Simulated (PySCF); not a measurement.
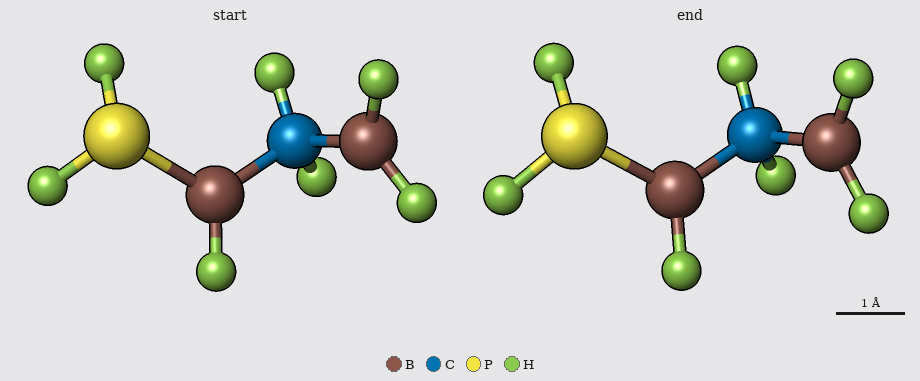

The structure of CH7B2P before (left) and after (right) a relaxation, at one scale.

The picture is a ball-and-stick view, seen face on.

The start comes from GFN2-xTB. Its atoms were then displaced at random by about 0.01 Å.

These are results of PySCF 2.14.0, density-fitted response routines, PBE0-D3(BJ)/def2-SVP geometry optimisation, gas phase, not measurements. 

> What changed between the two?

Over 9 geometry steps the energy falls by 4.68 kcal/mol. The atom that moves furthest after the best rigid fit is an H atom (0.23 Å). By element the largest moves are H 0.23 Å, C 0.09 Å, P 0.08 Å, B 0.07 Å. Among the contacts that change: H–P 1.354 → 1.420 Å, B–H 1.146 → 1.211 Å, B–P 1.916 → 1.881 Å, C–H 1.073 → 1.108 Å. Among the angles between lasting bonds that change: B–C–H 107.5° → 103.3°, B–P–H 100.1° → 103.9°, B–C–H 110.5° → 106.8°.

Cost: the PBE0-D3(BJ)/def2-SVP geometry optimisation behind this (11 atoms in its input) took 28 s on one thread of Arm Neoverse V1, with a peak memory of 0.39 GiB. The host was shared with other jobs, which can slow a run.
